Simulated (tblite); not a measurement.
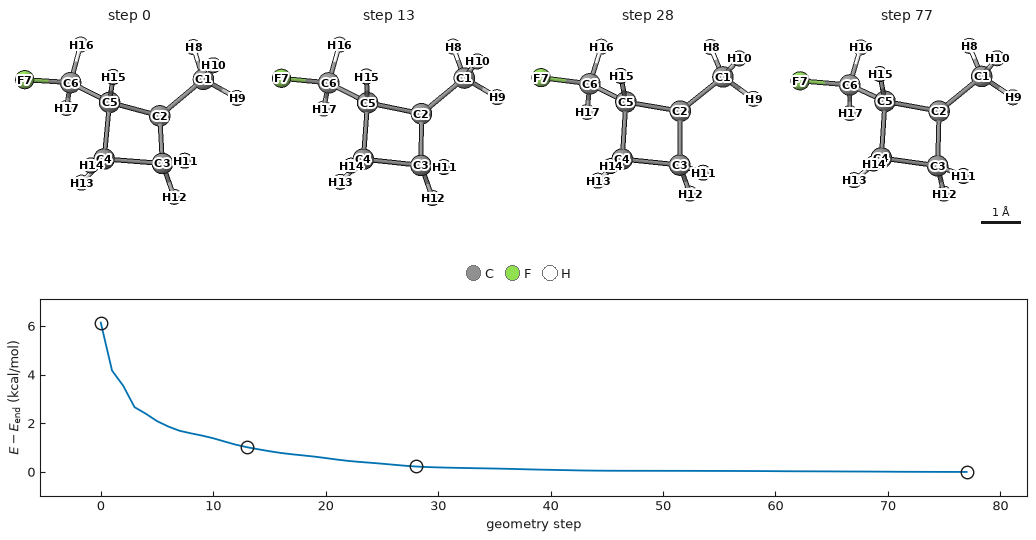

Frames of a relaxation of C₆H₁₀F (multiplicity 2), marked on the history of the run. A ball-and-stick model, seen from a free direction.

Theory: GFN2-xTB geometry optimisation, gas phase in tblite 0.8.0. 

What happens along the run?

H11 moves most after the best rigid fit: 0.44 Å. Largest moves by element: H 0.44 Å, C 0.29 Å, F 0.24 Å. Near-neighbour distances that change, for instance: C2–C3 1.461 → 1.489 Å, C2–C5 1.467 → 1.493 Å, C4–H13 1.111 → 1.087 Å, C1–C2 1.495 → 1.473 Å. Bond angles that change, for instance: C1–C2–C3 122.7° → 132.2°, C1–C2–C5 123.6° → 131.8°, C6–C5–H15 111.6° → 107.4°. After 77 geometry steps the energy has fallen by 6.14 kcal/mol. From step 0 to 13: H atoms move most (0.17 Å), energy −5.12 kcal/mol. From step 13 to 28: H12 moves most (0.20 Å), energy −0.79 kcal/mol. From step 28 to 77: H12 moves most (0.17 Å), energy −0.22 kcal/mol.

```
step  E − E(0), kcal/mol
   0                0.00
   1               -1.97
   2               -2.60
   3               -3.48
   4               -3.74
   5               -4.05
   6               -4.27
   7               -4.45
   8               -4.55
   9               -4.64
  10               -4.75
  14               -5.21
  17               -5.41
  21               -5.63
  24               -5.76
  28               -5.92
  31               -5.96
  35               -6.00
  38               -6.03
  42               -6.07
  45               -6.09
  49               -6.09
  52               -6.09
  56               -6.10
  59               -6.10
  63               -6.11
  66               -6.12
  70               -6.13
  73               -6.14
  77               -6.14
```

The GFN2-xTB geometry optimisation behind this (17 atoms in its input) took 0.3 s (wall time) on one thread of Arm Neoverse V2, with a peak memory of 0.18 GiB. The host was shared with other jobs.
